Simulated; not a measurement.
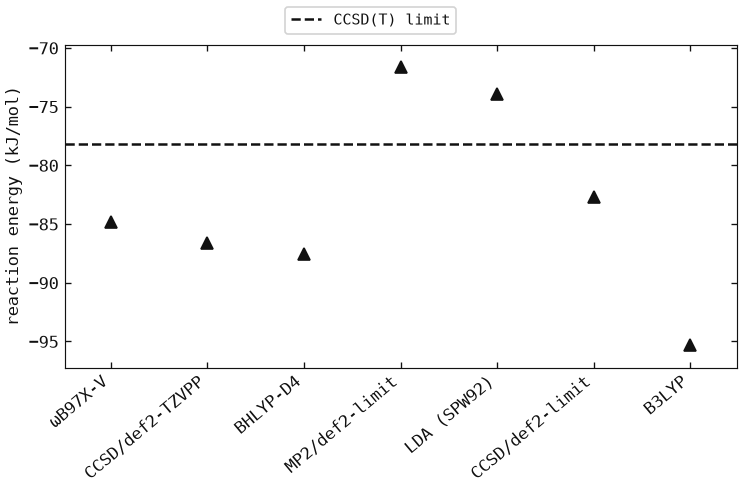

Electronic reaction energy of Si₃H₈SO (O[SiH](S)[SiH2][SiH3]) + HF (F) → Si₃H₇OF (O[SiH](F)[SiH2][SiH3]) + H₂S (S) (SMILES in brackets) at several levels (functionals in def2-TZVPP unless a basis is named), isolated molecules at PBE0-D4 triple-zeta geometries, minima by their frequencies, no zero-point or thermal terms. The line is frozen-core CCSD(T) at the basis limit (MP2 extrapolated from triple and quadruple zeta, plus CCSD(T) less MP2 in a smaller set). No dispersion term is added to B3LYP. The distance of CCSD/def2-TZVPP to the limit includes basis error.

> Which level comes closest to the line (CCSD(T) limit), and which misses most?

Closest LDA (SPW92) (−73.9 kJ/mol), against −78.1 kJ/mol; farthest B3LYP (−95.3 kJ/mol).

> What range do the values span, the line included?

From −95.3 kJ/mol (B3LYP) to −71.6 kJ/mol (MP2/def2-limit).

Note: one conformer of each flexible molecule.
